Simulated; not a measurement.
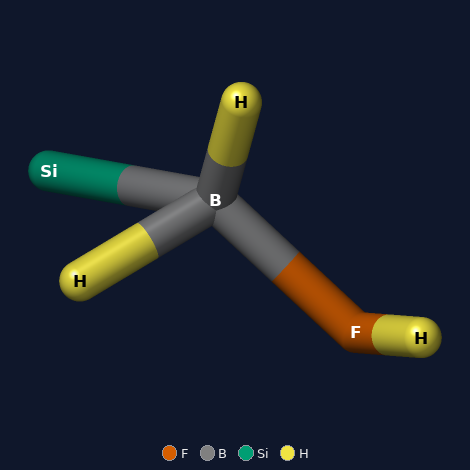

(Drawn from a calculation with the program.)

A stick model of a molecule. Every bond is drawn as one stick, whatever its order.

The species has charge +1 and is a spin singlet.

Description:

Formula BFH₃Si⁺. This geometry has C1 symmetry. Coordination, clear cases only: 1 F bent.

The run behind this (6 atoms in its input) needed 16 s of wall time on 2 threads of Arm Neoverse V1. The host was shared, and the program was a development build.
